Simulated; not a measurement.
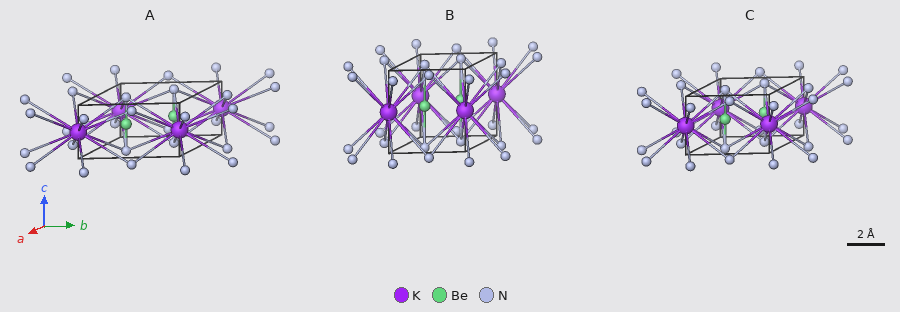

3 geometries from one relaxation of solid KBe2N2 (a generated structure, set up in P6/mmm) (coarse preliminary run), in shuffled order. The picture is a ball-and-stick view of the cell of the calculation, seen slightly off an axis.

The calculation used DFT PBE, scalar-relativistic, plane waves, PAW. Settings: plane-wave cutoff 420 eV; k-point mesh 6 × 6 × 4; occupations gaussian; smearing width 0.1 eV; no spin polarisation; cell and atoms relaxed; force threshold 0.04 eV/Å; at most 70 steps.

Q: Put them in the order of the run, from the start to the converged end.

A: B, C, A. They are steps 0, 6, 18, at +12.483 eV per cell of the calculation, +2.763 eV per cell of the calculation relative to the last. The atoms keep their places relative to the cell (all moves are under 0.005 Å). The drawn cell changes as follows: a = b 4.192 → 5.551 Å (+32.4 %), c 4.644 → 3.006 Å (−35.3 %); the volume changes by +13.5 %. Some distances before and after: K–K 4.644 → 3.006 Å, Be–N 2.322 → 1.503 Å, Be–K 2.420 → 3.205 Å, K–N 3.354 → 3.540 Å. The space group stays P6/mmm (No. 191). Over 15 accepted moves (18 points after the start) the energy falls by 12.483 eV per cell of the calculation. All forces vanish by symmetry, so only the cell relaxes. The pressure goes from −1.51 to 0.11 GPa. At 3 points the geometry stayed and the basis and grid were re-selected for the new cell (energy shift of 0.332 eV per cell of the calculation at most each time). The run took 40 s on 1 thread of Arm Neoverse V1 (shared host), peak memory 0.35 GiB.
